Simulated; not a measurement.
# Electrostatic potential of 2H-ZrCl₂ under arsenene

2H-ZrCl₂ under arsenene between vacuum on both sides (PBE-D3(BJ), 18 × 18 k-points in the plane). The curve is the electrostatic potential energy of an electron, averaged over planes parallel to the surface; zero is the valence edge.

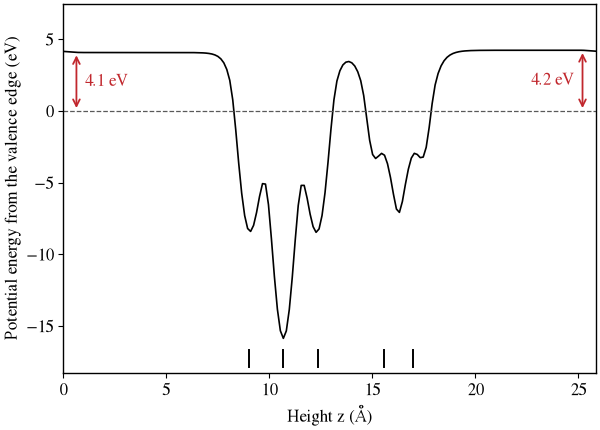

Away from the layers the potential is flat, and its height above the valence edge is the ionisation energy: 4.2 eV on the upper face and 4.1 eV on the lower one. The difference of 0.1 eV is the step that the slab's dipole makes between its two sides. The ticks at the foot mark the five atomic layers, 8.0 Å from the first to the last. Near the atoms the curve depends on how their cores are smoothed; only its flat parts count here. PBE puts the valence edge too high as a rule, so measured ionisation energies tend to be larger. Both sheets share one cell in the plane, so at least one of them is strained.

Values given without a source come from calculations.

Cost of the run (SCF, bands and DOS, PBE-D3(BJ), ZrAs2Cl2, 5 atoms, k-mesh 18×18×1, cutoff 420 eV): 27 s of wall time on 4 threads of Arm Neoverse V1, shared host.
